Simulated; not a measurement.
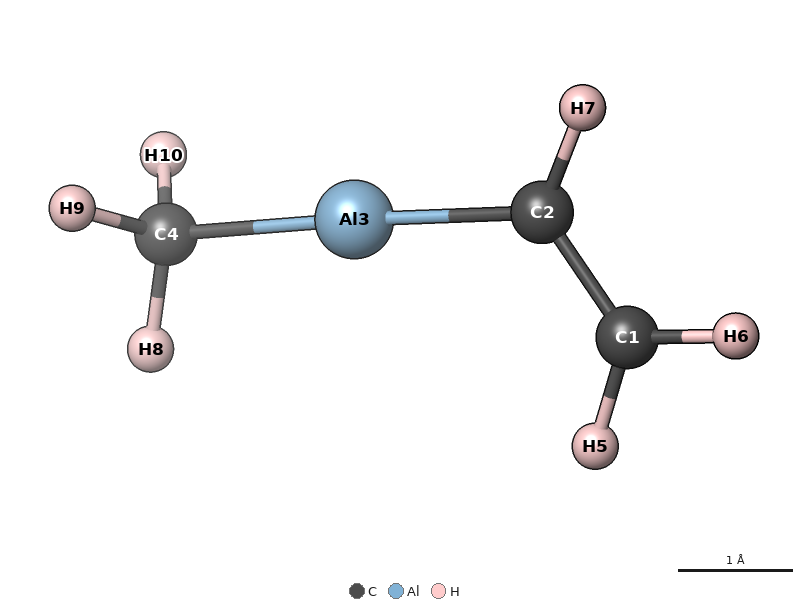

Orthographic view. Depth is shown by fading: the farther an atom, the more it takes the colour of the background. The species has charge +1 and is a spin singlet. The geometry was computed by an optimisation with PBE0-D4/def2-TZVP. No frequency run is at hand to confirm it as a minimum.

Give the geometry as a Z-matrix, atoms in numerical order, with these reference atoms: 2 to 1; 3 to 2, 1; 4 to 3, 1, 2; 5 to 1, 2, 3; 6 to 1, 5, 2; 7 to 2, 1, 5; 8 to 4, 3, 7; 9 to 4, 8, 3; 10 to 4, 9, 8.

```
C  
C    1   1.339
Al   2   1.889   1   119.8
C    3   1.905   1   153.5   2   180.0
H    1   1.087   2   123.8   3     0.0
H    1   1.087   5   115.1   2   180.0
H    2   1.088   1   119.2   5   180.0
H    4   1.094   3   110.2   7   178.6
H    4   1.094   8   108.6   3  -120.9
H    4   1.094   9   108.8   8   118.1
```

The PBE0-D4/def2-TZVP run behind this (10 atoms in its input) needed 36 s (wall time) on 2 threads of Intel Xeon Platinum 8259CL. The host was shared, and the program was a development build.
